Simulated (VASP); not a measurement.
# A VASP study of CrSBr (PBEsol + U): structure first, properties next, part 2 of 12

What structure and properties does PBEsol + U give CrSBr, and how near are they to the measured ones? The start is a computed cell from the Materials Project.

VASP 6.6.1, plane waves and PAW; the level of theory is named at each step.

So far, gap on the k-mesh (eV): step 2 (magnetic order: ferromagnetic) 0.787.

## Step 3: Magnetic order: antiferromagnetic within the cell

This step: PBEsol, DFT+U (Cr d 3 eV), spin-polarised from an antiferromagnetic start; plane waves and PAW (Cr_pv, S, Br) (VASP 6.6.1).

Next, a pattern with opposite moments.

Input file INCAR:

```
SYSTEM = CrSBr
PREC = Accurate
ENCUT = 400
EDIFF = 1E-06
NELM = 100
ISMEAR = 0
SIGMA = 0.05
LREAL = .FALSE.
ALGO = Normal
GGA = PS
NBANDS = 34
ISPIN = 2
MAGMOM = 3 -3 0 0 0 0
LDAU = .TRUE.
LDAUTYPE = 2
LDAUL = 2 -1 -1
LDAUU = 3 0 0
LDAUJ = 0 0 0
LDAUPRINT = 1
LASPH = .TRUE.
LMAXMIX = 4
LORBIT = 11
LWAVE = .FALSE.
LCHARG = .FALSE.
KPAR = 8
ISIF = 2
```

Input file POSCAR:

```
CrSBr
1.0
    3.5404561400      0.0000000000      0.0000000000
    0.0000000000      4.7554718500      0.0000000000
    0.0000000000      0.0000000000      8.3940423500
Cr S Br
2 2 2
Direct
    0.5000000000      0.0000000000      0.8787434000
    0.0000000000      0.5000000000      0.1212566000
    0.5000000000      0.5000000000      0.9295014300
    0.0000000000      0.0000000000      0.0704985700
    0.0000000000      0.0000000000      0.6659578600
    0.5000000000      0.5000000000      0.3340421400
```

Input file KPOINTS:

```
Automatic mesh
0
Gamma
6 5 3
0 0 0
```

Potentials, in the order of the species: Cr_pv, S and Br (PBE family, release 64).

The run is started by

```console
$ mpirun -np 8 vasp_std
```

Output:

```text
[banner, memory and clock lines left out]
running    8 mpi-ranks, on    1 nodes
 distrk:  each k-point on    1 cores,    8 groups
 distr:  one band on    1 cores,    1 groups

 POSCAR found type information on POSCAR CrS Br
 POSCAR found :  3 types and       6 ions
 [... a notice as in an earlier step ...]

 [... a notice as in an earlier step ...]

 LDA part: xc-table for (Slater+PW92), standard interpolation
 POSCAR, INCAR and KPOINTS ok, starting setup
 FFT: planning ... GRIDC
 FFT: planning ... GRID_SOFT
 FFT: planning ... GRID
 WAVECAR not read
 entering main loop
       N       E                     dE             d eps       ncg     rms          rms(c)
DAV:   1     0.411755431444E+03    0.41176E+03   -0.22082E+04  3648   0.113E+03
DAV:   2     0.317095408356E+01   -0.40858E+03   -0.38843E+03  3598   0.323E+02
DAV:   3    -0.343075775602E+02   -0.37479E+02   -0.36651E+02  3994   0.971E+01
DAV:   4    -0.353284927693E+02   -0.10209E+01   -0.10179E+01  3896   0.161E+01
DAV:   5    -0.353537015405E+02   -0.25209E-01   -0.25198E-01  4550   0.255E+00    0.202E+01
DAV:   6    -0.347418788558E+02    0.61182E+00   -0.43958E+01  3722   0.534E+01    0.201E+01
DAV:   7    -0.333203230124E+02    0.14216E+01   -0.98911E+00  3826   0.381E+01    0.779E+00
DAV:   8    -0.334669930009E+02   -0.14667E+00   -0.12180E+00  3444   0.521E+00    0.407E+00
DAV:   9    -0.334692421375E+02   -0.22491E-02   -0.13852E-01  4210   0.432E+00    0.104E+00
DAV:  10    -0.334758656134E+02   -0.66235E-02   -0.50137E-02  3650   0.192E+00    0.352E-01
DAV:  11    -0.334768695764E+02   -0.10040E-02   -0.19029E-03  4344   0.276E-01    0.168E-01
DAV:  12    -0.334770742678E+02   -0.20469E-03   -0.45877E-04  4032   0.217E-01    0.946E-02
DAV:  13    -0.334771454428E+02   -0.71175E-04   -0.12219E-04  3984   0.584E-02    0.411E-02
DAV:  14    -0.334771630227E+02   -0.17580E-04   -0.24588E-05  3856   0.404E-02    0.188E-02
DAV:  15    -0.334771680224E+02   -0.49997E-05   -0.70656E-06  3526   0.126E-02    0.981E-03
DAV:  16    -0.334771704342E+02   -0.24119E-05   -0.24904E-06  3056   0.935E-03    0.284E-03
DAV:  17    -0.334771711175E+02   -0.68323E-06   -0.59016E-07  1932   0.470E-03
   1 F= -.33477171E+02 E0= -.33477171E+02  d E =-.676599E-20  mag=    -0.0000
```

Run time: 15 s. Hardware: 8 MPI ranks of Intel Xeon 6975P-C (Granite Rapids), shared host; peak memory 2.6 GiB.

OUTCAR, selected parts (step 3):

```text
 Found     24 irreducible k-points:

   k-points           NKPTS =     24   k-points in BZ     NKDIM =     24   number of bands    NBANDS=     34

   NELECT =      50.0000    total number of electrons

atom =   1  type =  1  l = 2

 onsite density matrix

spin component  1

  0.9172  0.0000  0.0000  0.0000  0.0000
  0.0000  0.9111  0.0000  0.0000  0.0000
  0.0000  0.0000  0.7798  0.0000 -0.2286
  0.0000  0.0000  0.0000  0.3931  0.0000
  0.0000  0.0000 -0.2286  0.0000  0.5240

spin component  2

  0.0346  0.0000  0.0000  0.0000  0.0000
  0.0000  0.0374  0.0000  0.0000  0.0000
  0.0000  0.0000  0.0742  0.0000  0.0658
  0.0000  0.0000  0.0000  0.2185  0.0000
  0.0000  0.0000  0.0658  0.0000  0.1566

 occupancies and eigenvectors

  o =  0.0346  v =  0.0000  0.0000  0.0000  0.0000  0.0000  1.0000  0.0000  0.0000  0.0000  0.0000      0.0000  0.0000  0.0000  0.0000  0.0000  0.0000  0.0000  0.0000  0.0000  0.0000
  o =  0.0374  v =  0.0000  0.0000  0.0000  0.0000  0.0000  0.0000  1.0000  0.0000  0.0000  0.0000      0.0000  0.0000  0.0000  0.0000  0.0000  0.0000  0.0000  0.0000  0.0000  0.0000
  o =  0.0378  v =  0.0000  0.0000  0.0000  0.0000  0.0000  0.0000  0.0000 -0.8749  0.0000  0.4842      0.0000  0.0000  0.0000  0.0000  0.0000  0.0000  0.0000  0.0000  0.0000  0.0000
  o =  0.1930  v =  0.0000  0.0000  0.0000  0.0000  0.0000  0.0000  0.0000 -0.4842  0.0000 -0.8749      0.0000  0.0000  0.0000  0.0000  0.0000  0.0000  0.0000  0.0000  0.0000  0.0000
  o =  0.2185  v =  0.0000  0.0000  0.0000  0.0000  0.0000  0.0000  0.0000  0.0000 -1.0000  0.0000      0.0000  0.0000  0.0000  0.0000  0.0000  0.0000  0.0000  0.0000  0.0000  0.0000
  o =  0.3899  v =  0.0000  0.0000 -0.5059  0.0000 -0.8626  0.0000  0.0000  0.0000  0.0000  0.0000      0.0000  0.0000  0.0000  0.0000  0.0000  0.0000  0.0000  0.0000  0.0000  0.0000
  o =  0.3931  v =  0.0000  0.0000  0.0000  1.0000  0.0000  0.0000  0.0000  0.0000  0.0000  0.0000      0.0000  0.0000  0.0000  0.0000  0.0000  0.0000  0.0000  0.0000  0.0000  0.0000
  o =  0.9111  v =  0.0000  1.0000  0.0000  0.0000  0.0000  0.0000  0.0000  0.0000  0.0000  0.0000      0.0000  0.0000  0.0000  0.0000  0.0000  0.0000  0.0000  0.0000  0.0000  0.0000
  o =  0.9139  v =  0.0000  0.0000 -0.8626  0.0000  0.5059  0.0000  0.0000  0.0000  0.0000  0.0000      0.0000  0.0000  0.0000  0.0000  0.0000  0.0000  0.0000  0.0000  0.0000  0.0000
  o =  0.9172  v =  1.0000  0.0000  0.0000  0.0000  0.0000  0.0000  0.0000  0.0000  0.0000  0.0000      0.0000  0.0000  0.0000  0.0000  0.0000  0.0000  0.0000  0.0000  0.0000  0.0000

atom =   2  type =  1  l = 2

 onsite density matrix

spin component  1

spin component  2

 occupancies and eigenvectors

  o =  0.0346  v =  1.0000  0.0000  0.0000  0.0000  0.0000  0.0000  0.0000  0.0000  0.0000  0.0000      0.0000  0.0000  0.0000  0.0000  0.0000  0.0000  0.0000  0.0000  0.0000  0.0000
  o =  0.0374  v =  0.0000  1.0000  0.0000  0.0000  0.0000  0.0000  0.0000  0.0000  0.0000  0.0000      0.0000  0.0000  0.0000  0.0000  0.0000  0.0000  0.0000  0.0000  0.0000  0.0000
  o =  0.0378  v =  0.0000  0.0000 -0.8749  0.0000  0.4842  0.0000  0.0000  0.0000  0.0000  0.0000      0.0000  0.0000  0.0000  0.0000  0.0000  0.0000  0.0000  0.0000  0.0000  0.0000
  o =  0.1930  v =  0.0000  0.0000 -0.4842  0.0000 -0.8749  0.0000  0.0000  0.0000  0.0000  0.0000      0.0000  0.0000  0.0000  0.0000  0.0000  0.0000  0.0000  0.0000  0.0000  0.0000
  o =  0.2185  v =  0.0000  0.0000  0.0000 -1.0000  0.0000  0.0000  0.0000  0.0000  0.0000  0.0000      0.0000  0.0000  0.0000  0.0000  0.0000  0.0000  0.0000  0.0000  0.0000  0.0000
  o =  0.3899  v =  0.0000  0.0000  0.0000  0.0000  0.0000  0.0000  0.0000 -0.5059  0.0000 -0.8626      0.0000  0.0000  0.0000  0.0000  0.0000  0.0000  0.0000  0.0000  0.0000  0.0000
  o =  0.3931  v =  0.0000  0.0000  0.0000  0.0000  0.0000  0.0000  0.0000  0.0000  1.0000  0.0000      0.0000  0.0000  0.0000  0.0000  0.0000  0.0000  0.0000  0.0000  0.0000  0.0000
  o =  0.9111  v =  0.0000  0.0000  0.0000  0.0000  0.0000  0.0000  1.0000  0.0000  0.0000  0.0000      0.0000  0.0000  0.0000  0.0000  0.0000  0.0000  0.0000  0.0000  0.0000  0.0000
  o =  0.9139  v =  0.0000  0.0000  0.0000  0.0000  0.0000  0.0000  0.0000 -0.8626  0.0000  0.5059      0.0000  0.0000  0.0000  0.0000  0.0000  0.0000  0.0000  0.0000  0.0000  0.0000
  o =  0.9172  v =  0.0000  0.0000  0.0000  0.0000  0.0000  1.0000  0.0000  0.0000  0.0000  0.0000      0.0000  0.0000  0.0000  0.0000  0.0000  0.0000  0.0000  0.0000  0.0000  0.0000

 E-fermi :   2.6949

 spin component 1
 k-point     1 :       0.0000    0.0000    0.0000
  band No.  band energies     occupation
    ...
     21       0.8187      1.00000
     22       1.5521      1.00000
     23       1.7799      1.00000
     24       2.2713      1.00000
     25       2.3851      1.00000
     26       3.2641      0.00000
     27       4.7974      0.00000
     28       5.0486      0.00000
     29       5.4973      0.00000
     30       5.5669      0.00000
    ...

 k-point     2 :       0.1667    0.0000    0.0000
  band No.  band energies     occupation
    ...
     21       0.6182      1.00000
     22       1.4055      1.00000
     23       1.5896      1.00000
     24       1.8188      1.00000
     25       2.2398      1.00000
     26       3.3409      0.00000
     27       4.3628      0.00000
     28       5.4874      0.00000
     29       5.5139      0.00000
     30       5.5613      0.00000
    ...

 k-point     3 :       0.3333    0.0000    0.0000
  band No.  band energies     occupation
    ...
     21       0.8369      1.00000
     22       1.0572      1.00000
     23       1.1077      1.00000
     24       1.3861      1.00000
     25       1.9404      1.00000
     26       3.3159      0.00000
     27       4.4326      0.00000
     28       5.4764      0.00000
     29       5.4797      0.00000
     30       5.6120      0.00000
    ...

 k-point     4 :       0.5000    0.0000    0.0000
  band No.  band energies     occupation
    ...
     21       0.7563      1.00000
     22       0.7936      1.00000
     23       0.8303      1.00000
     24       1.1836      1.00000
     25       1.7426      1.00000
     26       3.2780      0.00000
     27       4.6807      0.00000
     28       5.3910      0.00000
     29       5.3927      0.00000
     30       5.4873      0.00000
    ...

  Total       -0.6954669      0.0890848     -0.3787503      0.0000000      0.0000000      0.0000000
  in kB       -7.8842987      1.0099275     -4.2937778      0.0000000      0.0000000      0.0000000
  external PRESSURE =      -3.7227163 kB  Pullay stress =       0.0000000 kB

 POSITION                                       TOTAL-FORCE (eV/Angst)
 -----------------------------------------------------------------------------------
      1.77023      0.00000      7.37621         0.000000      0.000000     -0.164971
      0.00000      2.37774      1.01783         0.000000      0.000000      0.164971
      1.77023      2.37774      7.80227         0.000000      0.000000     -0.026428
      0.00000      0.00000      0.59177         0.000000      0.000000      0.026428
      0.00000      0.00000      5.59008         0.000000      0.000000      0.079338
      1.77023      2.37774      2.80396         0.000000      0.000000     -0.079338
 -----------------------------------------------------------------------------------
    total drift:                                0.000000      0.000000      0.000000

  FREE ENERGIE OF THE ION-ELECTRON SYSTEM (eV)
  ---------------------------------------------------
  free  energy   TOTEN  =       -33.4771711175 eV

  energy  without entropy=      -33.4771711175  energy(sigma->0) =      -33.47717112

 total charge
# of ion       s       p       d       tot
------------------------------------------
    1        0.278   6.275   4.021  10.574
    2        0.278   6.275   4.021  10.574
    3        1.324   2.410   0.000   3.735
    4        1.324   2.410   0.000   3.735
    5        1.606   3.230   0.020   4.855
    6        1.606   3.230   0.020   4.855
--------------------------------------------------
tot          6.417  23.831   8.081  38.329

 magnetization (x)
# of ion       s       p       d       tot
------------------------------------------
    1        0.021   0.027   2.996   3.043
    2       -0.021  -0.027  -2.996  -3.043
    3       -0.001   0.027   0.000   0.026
    4        0.001  -0.027   0.000  -0.026
    5       -0.001  -0.040   0.005  -0.037
    6        0.001   0.040  -0.005   0.037
--------------------------------------------------
tot          0.000   0.000  -0.000  -0.000

[... 8 parts as in an earlier step ...]

[... 4 further parts left out ...]
```

Numbers from this step:

| Property | Result |
| --- | --- |
| bands | 34 |
| free energy (TOTEN) | -33.48 eV |
| Fermi energy | 2.695 eV |
| pressure | -0.3723 GPa |
| conduction bottom at k | 0, 0, 0.3333 |
| least direct gap at k | 0, 0, 0 |
| gap on the k-mesh | 0.8695 eV |
| least direct gap on the k-mesh | 0.879 eV |

Spin moment in the PAW sphere by atom:

| atom | spin moment in the PAW sphere (μB) |
| --- | --- |
| Cr1 | 3.04 |
| Cr2 | -3.04 |
| S3 | 0.03 |
| S4 | -0.03 |
| Br5 | -0.04 |
| Br6 | 0.04 |

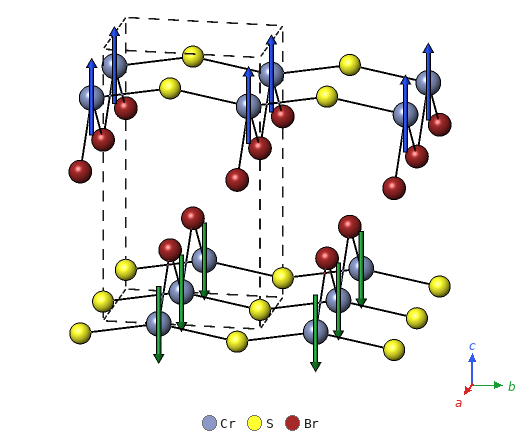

Spin moment in the PAW sphere as arrows, the longest 3.04 μB. Up and down stand for the sign. Arrows give size and sign along the axis of quantisation, drawn up and down the page. The two directions have two colours. 2×2×1 cells are drawn. Some periodic images of atoms are drawn too.

Force by atom:

| atom | x (eV/Å) | y (eV/Å) | z (eV/Å) | size |
| --- | --- | --- | --- | --- |
| Cr1 | 0.000 | 0.000 | -0.165 | 0.165 |
| Cr2 | 0.000 | 0.000 | 0.165 | 0.165 |
| S3 | 0.000 | 0.000 | -0.026 | 0.026 |
| S4 | 0.000 | 0.000 | 0.026 | 0.026 |
| Br5 | 0.000 | 0.000 | 0.079 | 0.079 |
| Br6 | 0.000 | 0.000 | -0.079 | 0.079 |

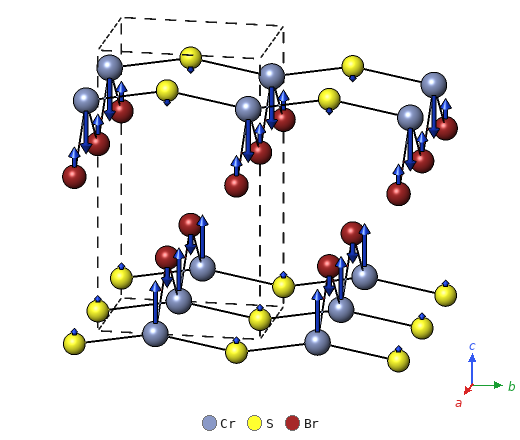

Force as arrows, the longest 0.165 eV/Å. 2×2×1 cells are drawn. Some periodic images of atoms are drawn too.

The energy lies +19.1 meV an atom from the first pattern. The run ends antiferromagnetic with a largest moment of 3.04 μB, and the mesh shows a gap of 0.87 eV.

(Continued in part 3 of 12.)

[Lines on the potential files, build, host, timing and source positions are cut from VASP's logs without a mark.]

[Logs are printed without paths, hosts, clocks, repeated set-up lines and the standing remarks that a program may print on its own settings, such as how far it seeks lower states.]

[Hosts, paths, dates, database ids (printed as entryN), source tags and the programs' standing remarks are cut or masked in the printed files.]

[A measured line is paired with the nearest computed mode of its activity, which favours agreement.]

[In band tables of VASP the shares of atoms and orbitals are scaled to a sum of 1 inside the atoms' spheres.]
